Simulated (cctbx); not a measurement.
# Structure factors of Si: free atoms against the crystal

Si in the hexagonal space group P6₃/mmc; a = 3.857 Å and c = 6.369 Å. Static structure factors of the conventional cell, from a density by PBE in GPAW (a 450 eV cutoff and 6 × 6 × 3 k-points), are set against those of free spherical atoms at the same places. The geometry is the one relaxed with PBE. The right panel gives the relative changes of the structure factors for X-rays and for electrons, without the weakest reflections.

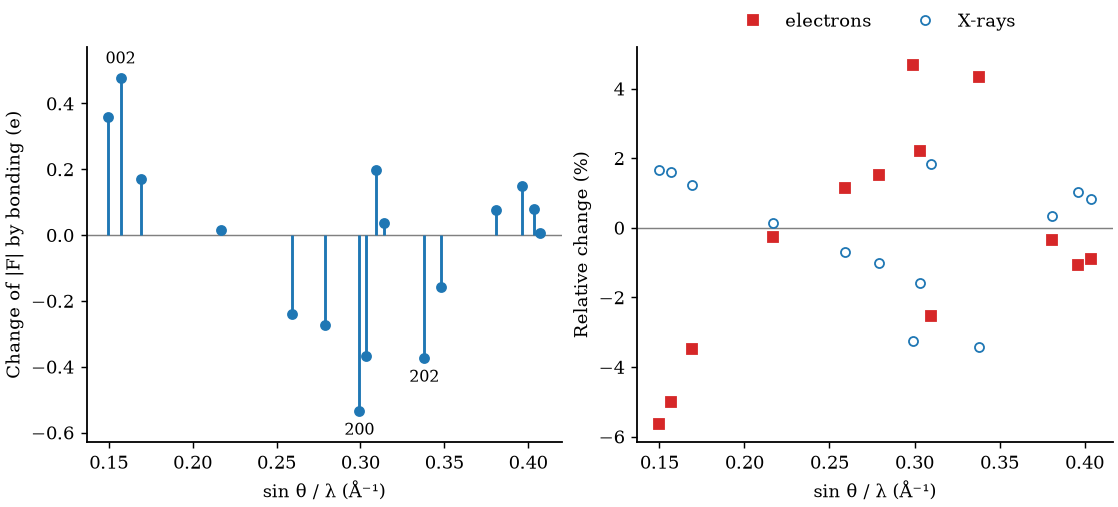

Among the reflections shown the largest change is on 200: |F| goes from 16.46 to 15.92 e, a change of −3.3 %. Electrons feel the nuclei and the electrons together, and at low angles the two nearly cancel, so the same change of density weighs more: for electrons the structure factor of 100 changes by −5.7 %, for X-rays by 1.7 %.

```
reflection  d (Å)  free atoms (e)  crystal (e)  change (e)
       100  3.340           21.61        21.97       0.360
       002  3.184           29.90        30.37       0.477
       101  2.958           13.79        13.96       0.169
       102  2.305           13.20        13.22       0.016
       110  1.929           34.93        34.69      −0.240
       103  1.792           27.20        26.93      −0.272
       200  1.670           16.46        15.92      −0.536
       112  1.650           23.03        22.67      −0.367
```

Si normally takes another structure (Fd3̄m).

Unless a measurement is named, the values are calculated.

Measured cost of this study's runs, whether or not they are used above (Si), on shared hosts:

| program | run | level | atoms | k-mesh | cutoff | hardware | wall time |
| --- | --- | --- | --- | --- | --- | --- | --- |
| GPAW | SCF and density | PBE | 4 | 6×6×3 | 450 eV | 4 MPI ranks of Arm Neoverse V2 | 3.5 s |
| cctbx | structure factors | – | – | – | – | 1 thread of Arm Neoverse V2 | 0.17 s |

Each time is that of one step. Some steps read the files of earlier runs, which need not all be listed here.
